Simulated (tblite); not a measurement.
```xyz
18
charge -1, multiplicity 1
N    -1.7758    1.0880    0.8334
Si   -0.1657    0.9414    0.1009
N     0.0039    2.5188   -0.6737
N     1.1461    0.5101    1.0399
Si    1.5151   -0.7546    2.0638
N    -0.5142   -0.0769   -1.3144
Si   -0.3335   -1.7553   -1.4082
H    -1.7677    1.7001    1.6368
H    -2.1012    0.1873    1.1558
H     0.1680    3.2428    0.0101
H     0.7995    2.5213   -1.2952
H     0.6587   -0.9167    3.2902
H     2.8837   -0.5214    2.5987
H     1.5343   -2.1465    1.5220
H    -1.1898    0.3510   -1.9252
H    -1.0258   -2.5643   -0.3813
H    -0.9226   -2.1701   -2.7073
H     1.0783   -2.1487   -1.4113
```

Describe the molecule in this file.

The species is H₁₁N₄Si₃⁻. SMILES: `N[Si](N)([N-][SiH3])N[SiH3]`. It has no ring. Among its groups: Si–H bond, Si–N bond. This geometry has C1 symmetry. Coordination, clear cases only: 2 N trigonal pyramidal; 3 Si tetrahedral; 1 N bent.

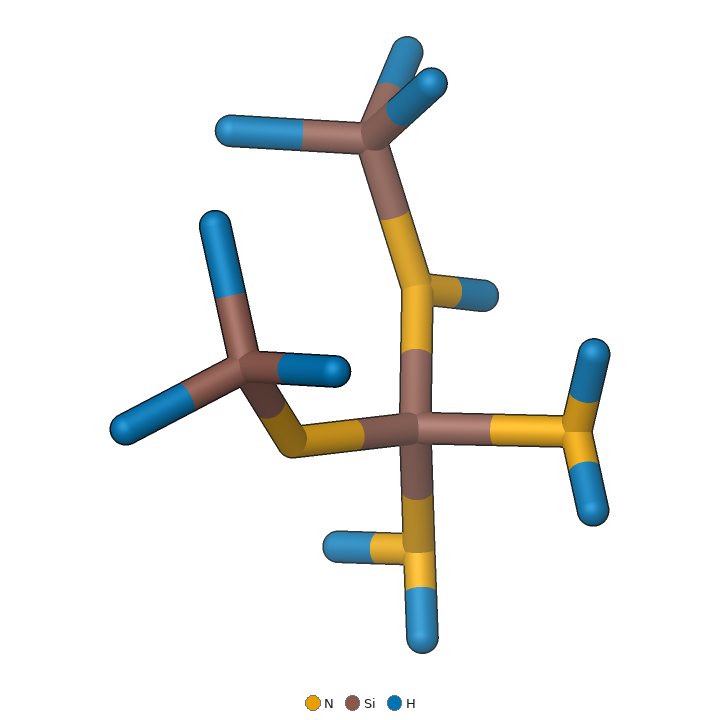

The picture comes from a calculation with tblite.

Timing: the GFN2-xTB harmonic vibrations run behind this (18 atoms in its input) took 2.9 s of wall time on one thread of Intel Xeon at 2.5 GHz, with a peak memory of 0.18 GiB. The host was shared with other jobs.
